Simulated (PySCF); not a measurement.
## NMR shielding calculation of CH$_{11}$AsS$_{2}$Si$_{3}$

System: CH$_{11}$AsS$_{2}$Si$_{3}$, SMILES C[Si@H]([AsH2])S[SiH2]S[SiH3].
Method: GIAO CAM-B3LYP/6-31G* NMR shielding, non-relativistic, gas phase (PySCF 2.14.0).

The geometry comes from this level: GFN2-xTB. Figures and captions count atoms from 1; the log counts them from 0 in places.

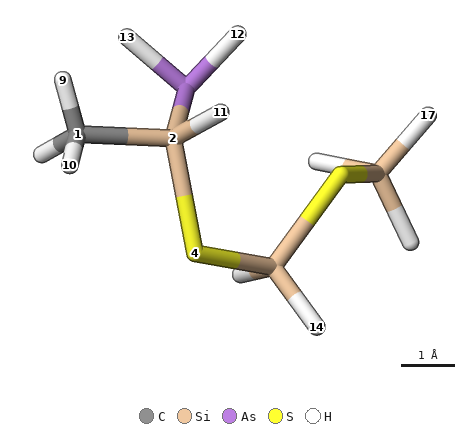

**Figure 1.** The structure (stick view, seen at a tilt; atoms are numbered from 1 in the order of the input). Bond lengths as drawn: As–H 1.49 to 1.51 Å, As–Si 2.34 Å, C–H 1.08 to 1.09 Å, C–Si 1.90 Å, H–Si 1.45 to 1.47 Å and S–Si 2.11 to 2.21 Å.

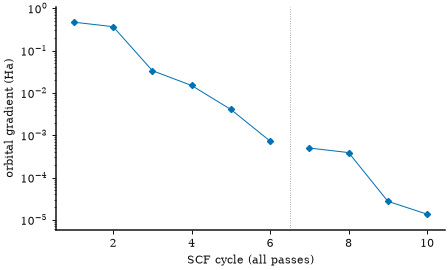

**Figure 2.** Convergence of the self-consistent field: orbital gradient against the SCF cycle. The dotted line marks the change from a coarse to the final integration grid. The first 6 cycles use a coarse grid, the final grid takes over at cycle 7, and the field converges after 10 cycles in all.

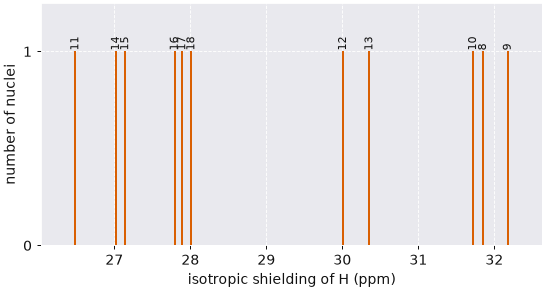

**Figure 3.** Isotropic shieldings of the hydrogen nuclei in this fixed geometry, labelled by atom number; shielding grows to the right, so chemical shift grows to the left. The least shielded is H11 (26.5 ppm), the most shielded H9 (32.2 ppm).

The input that produced these results follows, with the program's output.

## Input
```
{"job": {"xc": "CAM-B3LYP", "basis": "6-31G*", "kind": "nmr", "pop": false}, "charge": 0, "multiplicity": 1}
C     -3.303799    -0.717640    -0.895194
Si    -1.537491    -0.837047    -0.197819
As    -0.937223     1.089189     0.985010
S     -0.317063    -1.111359    -2.021032
Si     1.565627    -0.298245    -1.528527
S      1.961934    -0.608625     0.574203
Si     3.275739     1.006050     1.079246
H     -3.444015     0.217967    -1.432306
H     -4.030498    -0.752066    -0.088702
H     -3.518120    -1.528010    -1.583998
H     -1.361169    -2.121287     0.494303
H     -0.718607     0.319264     2.245429
H     -2.370412     1.313854     1.397322
H      2.574859    -1.020879    -2.275869
H      1.582694     1.142360    -1.760192
H      2.527430     2.251471     0.923893
H      3.632107     0.711669     2.455386
H      4.409247     0.949651     0.164116
```

The first line tells a small driver script what to run in PySCF; the rest is the geometry in Å.

Launch command:
```bash
OMP_NUM_THREADS=1 python <driver script> task.json out
```

## The program's output
```
coarse grid: 71576 points
cycle   1  E = -3945.2183199490  dE = -3.485e-01  |g| = 4.687e-01  |ddm| = 3.818e+00
cycle   2  E = -3945.2494695304  dE = -3.115e-02  |g| = 3.674e-01  |ddm| = 1.099e+00
cycle   3  E = -3945.2884862168  dE = -3.902e-02  |g| = 3.357e-02  |ddm| = 5.077e-01
cycle   4  E = -3945.2888722191  dE = -3.860e-04  |g| = 1.498e-02  |ddm| = 7.865e-02
cycle   5  E = -3945.2889520810  dE = -7.986e-05  |g| = 4.065e-03  |ddm| = 2.726e-02
cycle   6  E = -3945.2889559385  dE = -3.857e-06  |g| = 7.287e-04  |ddm| = 5.806e-03
final grid: 142648 points
cycle   7  E = -3945.2889218123  dE = -2.044e-07  |g| = 4.983e-04  |ddm| = 2.162e-03
cycle   8  E = -3945.2889218424  dE = -3.012e-08  |g| = 3.896e-04  |ddm| = 1.076e-03
cycle   9  E = -3945.2889218716  dE = -2.914e-08  |g| = 2.754e-05  |ddm| = 4.430e-04
cycle  10  E = -3945.2889218722  dE = -6.403e-10  |g| = 1.365e-05  |ddm| = 1.239e-04
converged SCF energy = -3945.2889218722

GIAO shielding tensors (ppm)
atom      isotropic    diamagn.    paramagn.     s11        s22        s33       span
  0 C      189.734     249.675     -59.942    178.607    191.008    199.586     20.980
  1 Si     391.279     880.642    -489.362    340.360    411.564    421.915     81.555
  2 As    2024.443    2879.580    -855.137   1890.126   2055.991   2127.213    237.088
  3 S      788.108    1060.413    -272.305    697.366    794.816    872.141    174.775
  4 Si     407.454     882.163    -474.709    359.478    420.648    442.238     82.760
  5 S      827.263    1062.099    -234.836    753.580    826.362    901.848    148.268
  6 Si     451.064     882.122    -431.058    423.521    448.014    481.657     58.135
  7 H       31.853      30.490       1.362     27.716     30.813     37.028      9.311
  8 H       32.178      29.364       2.813     27.144     29.810     39.579     12.435
  9 H       31.721      29.163       2.558     26.145     29.774     39.244     13.098
 10 H       26.488      31.361      -4.874     23.261     24.310     31.892      8.630
 11 H       30.010      31.951      -1.941     22.496     26.351     41.182     18.686
 12 H       30.357      30.742      -0.385     21.637     25.572     43.862     22.225
 13 H       27.022      29.943      -2.921     21.902     25.271     33.892     11.990
 14 H       27.144      32.355      -5.212     23.361     26.100     31.969      8.608
 15 H       27.796      31.076      -3.280     23.058     28.105     32.225      9.167
 16 H       27.894      30.003      -2.108     24.088     25.255     34.340     10.252
 17 H       28.014      28.951      -0.937     23.638     25.860     34.544     10.906
```

## Key numbers

| quantity | value |
| --- | --- |
| outcome | converged |
| total energy | −3945.288922 hartree |
| HOMO | −8.27 eV |
| LUMO | 0.83 eV |
| dipole moment | 2.04 D |
| isotropic shielding, C | 189.7 ppm |
| isotropic shielding, Si | 391.3 to 451.1 ppm |
| isotropic shielding, As | 2024.4 ppm |
| isotropic shielding, S | 788.1 to 827.3 ppm |
| isotropic shielding, H | 26.5 to 32.2 ppm |
| hardware | 1 CPU thread, shared host |
| wall time | 47 s |
| peak memory | 0.96 GiB |

## Notes

Spin–orbit coupling is left out, which matters for the heavy atoms.

Hardware used: one thread of Arm Neoverse V2. The machine was shared with other jobs.
